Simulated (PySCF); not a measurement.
**Solver options tried on KBe**

Do solver options change the result for KBe, or only the number of cycles?

The runs use PySCF 2.14.0; each script names its method and basis.

2 further runs of the same task are left out: 2 that didn't finish.

### Step 1. The starting structure

KBe: 2 atoms, charge 0, spin multiplicity 2.

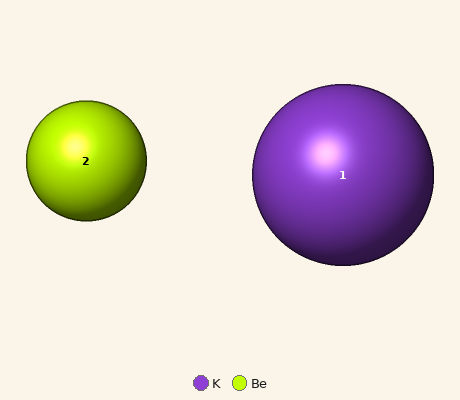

Start geometry, drawn with potassium purple, beryllium green; atoms are numbered from 1 in the order of the file.

### Step 2. Base script

Input file input.py:

```python
from pyscf import gto, scf, mcscf

mol = gto.M(
    atom='K 0 0 0; Be 0 0 2.76',
    basis='sto-3g',
    charge=0,
    spin=1,
    verbose=4,
)
mf = scf.ROHF(mol)
mf.kernel()
mc = mcscf.CASSCF(mf, 6, 7)
mc.kernel()
mc.analyze()
mf.dip_moment()
print('orbital energies (hartree):', mf.mo_energy[..., max(0, mol.nelec[1]-3):mol.nelec[0]+3].round(4))
```

The run is started by

```
$ OMP_NUM_THREADS=1 python input.py
```

Its log is not repeated here.

In short: E(SCF) = -607.427251 Eh, 13 cycles, E(CAS) − E(SCF) = -0.03455 Eh, μ = 4.63 D (of the SCF density).

The bond length is a typed value, not an optimised one.

### Step 3. Second-order solver on

Run 1 changes second-order solver: off → on.

input.py, as its differences from that of step 2:

```diff
@@ -10,2 +10,3 @@
 mf = scf.ROHF(mol)
+mf = mf.newton()
 mf.kernel()
```

The run is started by

```
$ OMP_NUM_THREADS=1 python input.py
```

The log of the run:

```text
PySCF version 2.14.0

[INPUT] verbose = 4
[INPUT] num. atoms = 2
[INPUT] num. electrons = 23
[INPUT] charge = 0
[INPUT] spin (= nelec alpha-beta = 2S) = 1
[INPUT] symmetry False subgroup None
[INPUT] Mole.unit = angstrom
[INPUT] Symbol           X                Y                Z      unit          X                Y                Z       unit  Magmom
[INPUT]  1 K      0.000000000000   0.000000000000   0.000000000000 AA    0.000000000000   0.000000000000   0.000000000000 Bohr   0.0
[INPUT]  2 Be     0.000000000000   0.000000000000   2.760000000000 AA    0.000000000000   0.000000000000   5.215644103800 Bohr   0.0

nuclear repulsion = 14.5715463876522
number of shells = 10
number of NR pGTOs = 54
number of NR cGTOs = 18
basis = sto-3g
ecp = {}

******** <class 'pyscf.soscf.newton_ah.SecondOrderROHF'> ********
method = SecondOrderROHF
initial guess = minao
damping factor = 0
level_shift factor = 0
DIIS = <class 'pyscf.scf.diis.CDIIS'>
diis_start_cycle = 1
diis_space = 8
diis_damp = 0
SCF conv_tol = 1e-09
SCF conv_tol_grad = None
SCF max_cycles = 50
direct_scf = True
direct_scf_tol = 1e-13
num. doubly occ = 11  num. singly occ = 1
******** <class 'pyscf.scf.rohf.ROHF'> Newton solver flags ********
SCF tol = 1e-09
conv_tol_grad = None
max. SCF cycles = 50
direct_scf = True
direct_scf_tol = 1e-13
max_cycle_inner = 12
max_stepsize = 0.05
ah_start_tol = 1e+09
ah_level_shift = 0
ah_conv_tol = 1e-12
ah_lindep = 1e-14
ah_start_cycle = 1
ah_max_cycle = 40
ah_grad_trust_region = 2.5
kf_interval = 4
kf_trust_region = 5
canonicalization = True
Set conv_tol_grad to 3.16228e-05
  HOMO = 0.02939946000935  LUMO = 0.127654681083785  gap/eV = 2.67366
Initial guess E= -607.422794055955  |g|= 0.0451374
macro= 0  E= -607.426092438492  delta_E= -0.00329838  |g|= 0.00866985  3 KF 9 JK
macro= 1  E= -607.426744618442  delta_E= -0.00065218  |g|= 0.00540877  2 KF 7 JK
macro= 2  E= -607.427102078183  delta_E= -0.00035746  |g|= 0.00318873  2 KF 6 JK
macro= 3  E= -607.427221273447  delta_E= -0.000119195  |g|= 0.00299635  2 KF 6 JK
macro= 4  E= -607.42725038542  delta_E= -2.9112e-05  |g|= 0.000498628  3 KF 9 JK
macro= 5  E= -607.427251073373  delta_E= -6.87953e-07  |g|= 6.8511e-05  2 KF 8 JK
macro= 6  E= -607.427251089452  delta_E= -1.60787e-08  |g|= 2.57547e-05  1 KF 4 JK
macro= 7  E= -607.427251092212  delta_E= -2.75986e-09  |g|= 1.25337e-05  1 KF 4 JK
macro= 8  E= -607.427251092675  delta_E= -4.6316e-10  |g|= 5.78605e-06  1 KF 4 JK
Canonicalize SCF orbitals
macro X = 9  E=-607.427251092675  |g|= 5.78605e-06  total 18 KF 67 JK
converged SCF energy = -607.427251092675

******** <class 'pyscf.mcscf.mc1step.CASSCF'> ********
CAS (4e+3e, 6o), ncore = 8, nvir = 4
max_cycle_macro = 50
max_cycle_micro = 4
conv_tol = 1e-07
conv_tol_grad = None
orbital rotation max_stepsize = 0.02
orbital rotation threshold for CI restart = 0.01
augmented hessian ah_max_cycle = 30
augmented hessian ah_conv_tol = 1e-12
augmented hessian ah_linear dependence = 1e-14
augmented hessian ah_level shift = 1e-08
augmented hessian ah_start_tol = 2.5
augmented hessian ah_start_cycle = 3
augmented hessian ah_grad_trust_region = 3
kf_trust_region = 3
kf_interval = 4
ci_response_space = 4
ci_grad_trust_region = 3
with_dep4 0
natorb = False
canonicalization = True
sorting_mo_energy = False
ao2mo_level = 2
internal_rotation = False
******** <class 'pyscf.fci.direct_spin1.FCISolver'> ********
max. cycles = 50
conv_tol = 1e-08
davidson only = False
linear dependence = 1e-12
level shift = 0.001
max iter space = 12
nroots = 1
pspace_size = 400
spin = None
CASCI E = -607.449651871296  S^2 = 0.7500000
Set conv_tol_grad to 0.000316228
macro iter   1 ( 21 JK    4 micro), CASSCF E = -607.458946337346  dE = -9.29446605e-03  S^2 = 0.7500000
               |grad[o]|=0.0264  |grad[c]|=0.0116  |ddm|=0.0836  |maxRot[o]|=0.233
macro iter   2 ( 21 JK    4 micro), CASSCF E = -607.460703111889  dE = -1.75677454e-03  S^2 = 0.7500000
               |grad[o]|=0.0166  |grad[c]|=0.00211  |ddm|=0.0118  |maxRot[o]|=0.154
macro iter   3 ( 12 JK    3 micro), CASSCF E = -607.461707092934  dE = -1.00398104e-03  S^2 = 0.7500000
               |grad[o]|=0.0104  |grad[c]|=0.00551  |ddm|=0.00559  |maxRot[o]|=0.104
macro iter   4 ( 17 JK    4 micro), CASSCF E = -607.461773797322  dE = -6.67043880e-05  S^2 = 0.7500000
               |grad[o]|=0.0029  |grad[c]|=0.011  |ddm|=0.00223  |maxRot[o]|=0.0777
macro iter   5 (  7 JK    2 micro), CASSCF E = -607.461788126745  dE = -1.43294237e-05  S^2 = 0.7500000
               |grad[o]|=0.0013  |grad[c]|=0.00561  |ddm|=0.000421  |maxRot[o]|=0.0699
macro iter   6 (  7 JK    2 micro), CASSCF E = -607.461796313625  dE = -8.18687988e-06  S^2 = 0.7500000
               |grad[o]|=0.000898  |grad[c]|=0.00536  |ddm|=0.000404  |maxRot[o]|=0.0699
macro iter   7 (  7 JK    2 micro), CASSCF E = -607.461800923608  dE = -4.60998274e-06  S^2 = 0.7500000
               |grad[o]|=0.000591  |grad[c]|=0.00525  |ddm|=0.000433  |maxRot[o]|=0.0699
macro iter   8 (  6 JK    2 micro), CASSCF E = -607.461802615339  dE = -1.69173120e-06  S^2 = 0.7500000
               |grad[o]|=0.00033  |grad[c]|=0.00268  |ddm|=0.000306  |maxRot[o]|= 0.05
macro iter   9 (  4 JK    1 micro), CASSCF E = -607.461803054356  dE = -4.39016276e-07  S^2 = 0.7500000
               |grad[o]|=0.000157  |grad[c]|=0.00131  |ddm|=0.000305  |maxRot[o]|=0.0346
macro iter  10 (  3 JK    1 micro), CASSCF E = -607.461803068102  dE = -1.37466714e-08  S^2 = 0.7500000
               |grad[o]|=4.22e-05  |grad[c]|=5.54e-05  |ddm|=0.000161  |maxRot[o]|=0.00253
1-step CASSCF converged in  10 macro (105 JK  25 micro) steps
CASSCF canonicalization
Density matrix diagonal elements [1.99994109 1.99973657 1.8606836  0.9544748  0.107077   0.07808693]
CASSCF energy = -607.461803068102
CASCI E = -607.461803068102  E(CI) = -11.6138867885071  S^2 = 0.7500000
Natural occ [1.99994368 1.99982182 1.86747713 0.99221882 0.07808434 0.06245421]
Natural orbital (expansion on meta-Lowdin AOs) in CAS space
               #1        #2        #3        #4        #5
0 K 1s           0.00000  -0.00029  -0.00118  -0.00154  -0.00000
0 K 2s           0.00000  -0.00208  -0.00674  -0.00354  -0.00000
0 K 3s           0.00000  -0.00977  -0.01718  -0.01850  -0.00000
0 K 4s           0.00000  -0.00586   0.42194   0.80024   0.00000
0 K 2px         -0.00779  -0.00000   0.00000  -0.00000  -0.00053
0 K 2py         -0.00336  -0.00000   0.00000  -0.00000  -0.00023
0 K 2pz          0.00000  -0.00963  -0.00117   0.00051  -0.00000
0 K 3px          0.91902  -0.00000  -0.00000  -0.00000  -0.00195
0 K 3py          0.39259  -0.00000  -0.00000  -0.00000  -0.00083
0 K 3pz          0.00000   0.97708  -0.00281  -0.00329   0.00000
0 K 4px          0.03181  -0.00000   0.00000   0.00000   0.09850
0 K 4py          0.01359  -0.00000   0.00000   0.00000   0.04205
0 K 4pz         -0.00000   0.03764   0.05370   0.08077  -0.00000
1 Be 1s          0.00000   0.20875   0.00751   0.00380   0.00000
1 Be 2s          0.00000   0.00084   0.90224  -0.41179  -0.00000
1 Be 2px        -0.00147   0.00000   0.00000   0.00000   0.91440
1 Be 2py        -0.00063  -0.00000   0.00000   0.00000   0.39038
1 Be 2pz        -0.00000  -0.00989  -0.06814  -0.42795   0.00000
               #6
0 K 1s          -0.00073
0 K 2s           0.00169
0 K 3s          -0.00526
0 K 4s           0.42526
0 K 2px          0.00000
0 K 2py         -0.00000
0 K 2pz          0.00079
0 K 3px         -0.00000
0 K 3py         -0.00000
0 K 3pz          0.01803
0 K 4px          0.00000
0 K 4py          0.00000
0 K 4pz         -0.19117
1 Be 1s          0.00382
1 Be 2s         -0.12140
1 Be 2px        -0.00000
1 Be 2py        -0.00000
1 Be 2pz         0.87607
<mo_coeff-mcscf|mo_coeff-hf>  1      1        1.00000000
<mo_coeff-mcscf|mo_coeff-hf>  2      2        0.99999718
<mo_coeff-mcscf|mo_coeff-hf>  3      3        0.81865718
<mo_coeff-mcscf|mo_coeff-hf>  3      4       -0.57428253
<mo_coeff-mcscf|mo_coeff-hf>  4      3        0.57428005
<mo_coeff-mcscf|mo_coeff-hf>  4      4        0.81865362
<mo_coeff-mcscf|mo_coeff-hf>  5      5        0.99998806
<mo_coeff-mcscf|mo_coeff-hf>  6      6        0.97712949
<mo_coeff-mcscf|mo_coeff-hf>  7      7        0.99927572
<mo_coeff-mcscf|mo_coeff-hf>  8      8        0.96488079
<mo_coeff-mcscf|mo_coeff-hf>  9      9        0.96487683
<mo_coeff-mcscf|mo_coeff-hf>  10     10       0.97652948
<mo_coeff-mcscf|mo_coeff-hf>  11     11       0.99943249
<mo_coeff-mcscf|mo_coeff-hf>  12     12       0.99917101
<mo_coeff-mcscf|mo_coeff-hf>  13     13       0.91523141
<mo_coeff-mcscf|mo_coeff-hf>  13     18       0.40281260
<mo_coeff-mcscf|mo_coeff-hf>  14     14       0.85678703
<mo_coeff-mcscf|mo_coeff-hf>  15     15       0.93016191
<mo_coeff-mcscf|mo_coeff-hf>  16     16       0.78085389
<mo_coeff-mcscf|mo_coeff-hf>  16     17       0.47767442
<mo_coeff-mcscf|mo_coeff-hf>  17     16      -0.51858301
<mo_coeff-mcscf|mo_coeff-hf>  17     17       0.84772641
<mo_coeff-mcscf|mo_coeff-hf>  18     13      -0.40276907
<mo_coeff-mcscf|mo_coeff-hf>  18     18       0.91394151
** Largest CI components **
  [alpha occ-orbitals] [beta occ-orbitals]            CI coefficient
  [0 1 2 3]            [0 1 2]                         0.931739856291
  [0 1 2 4]            [0 1 2]                         0.180750902897
  [0 1 2 4]            [0 1 3]                        -0.163085341900
  [0 1 3 4]            [0 1 2]                        -0.100383027802
  [0 1 3 4]            [0 1 4]                         0.108006558864
  [0 1 2 5]            [0 1 5]                         0.110230173463
  [0 1 3 5]            [0 1 5]                         0.153572450253
 ** Mulliken pop on meta-lowdin orthogonal AOs  **
 ** Mulliken pop  **
pop of  0 K 1s            2.00000
pop of  0 K 2s            1.99995
pop of  0 K 3s            1.99954
pop of  0 K 4s            0.98057
pop of  0 K 2px           1.99997
pop of  0 K 2py           1.99997
pop of  0 K 2pz           1.99995
pop of  0 K 3px           1.99756
pop of  0 K 3py           1.99760
pop of  0 K 3pz           1.99651
pop of  0 K 4px           0.00317
pop of  0 K 4py           0.00255
pop of  0 K 4pz           0.01741
pop of  1 Be 1s           1.99988
pop of  1 Be 2s           1.68957
pop of  1 Be 2px          0.06530
pop of  1 Be 2py          0.01191
pop of  1 Be 2pz          0.23861
 ** Mulliken atomic charges  **
charge of    0K =      0.00526
charge of    1Be =     -0.00526
Mulliken spin population analysis on meta-Lowdin AOs:
 ** Mulliken pop on meta-lowdin orthogonal AOs  **
 ** Mulliken pop  **
pop of  0 K 1s            0.00000
pop of  0 K 2s            0.00001
pop of  0 K 3s            0.00039
pop of  0 K 4s            0.70162
pop of  0 K 2px           0.00000
pop of  0 K 2py           0.00000
pop of  0 K 2pz           0.00000
pop of  0 K 3px           0.00001
pop of  0 K 3py           0.00000
pop of  0 K 3pz          -0.00015
pop of  0 K 4px           0.00000
pop of  0 K 4py           0.00000
pop of  0 K 4pz           0.00427
pop of  1 Be 1s           0.00002
pop of  1 Be 2s           0.11983
pop of  1 Be 2px         -0.00000
pop of  1 Be 2py         -0.00000
pop of  1 Be 2pz          0.17400
 ** Mulliken atomic charges  **
charge of    0K =     18.29385
charge of    1Be =      3.70615
spop of 0 K 1s          0.00000
spop of 0 K 2s          0.00001
spop of 0 K 3s          0.00039
spop of 0 K 4s          0.70162
spop of 0 K 2px         0.00000
spop of 0 K 2py         0.00000
spop of 0 K 2pz         0.00000
spop of 0 K 3px         0.00001
spop of 0 K 3py         0.00000
spop of 0 K 3pz        -0.00015
spop of 0 K 4px         0.00000
spop of 0 K 4py         0.00000
spop of 0 K 4pz         0.00427
spop of 1 Be 1s         0.00002
spop of 1 Be 2s         0.11983
spop of 1 Be 2px       -0.00000
spop of 1 Be 2py       -0.00000
spop of 1 Be 2pz        0.17400
Mulliken atomic spins:
spin of  0K =      0.70615
spin of  1Be =      0.29385
Dipole moment(X, Y, Z, Debye): -0.00000,  0.00000, -4.62967
orbital energies (hartree): [-0.8758 -0.8746 -0.1932  0.0716  0.2364  0.2631  0.2631]
```

Wall time 2.5 s (1 thread of Intel Xeon Platinum 8259CL at 2.50GHz, shared host); peak memory 0.14 GiB.

Result: E(SCF) = -607.427251 Eh (no change), 9 macro-iterations, E(CAS) − E(SCF) = -0.03455 Eh, μ = 4.63 D (of the SCF density).

Natural occupations of the active orbitals: 2.00, 2.00, 1.87, 0.99, 0.08, 0.06. 1 lie more than 0.1 from a whole number, so several configurations matter.

[end of part 1 of 3]
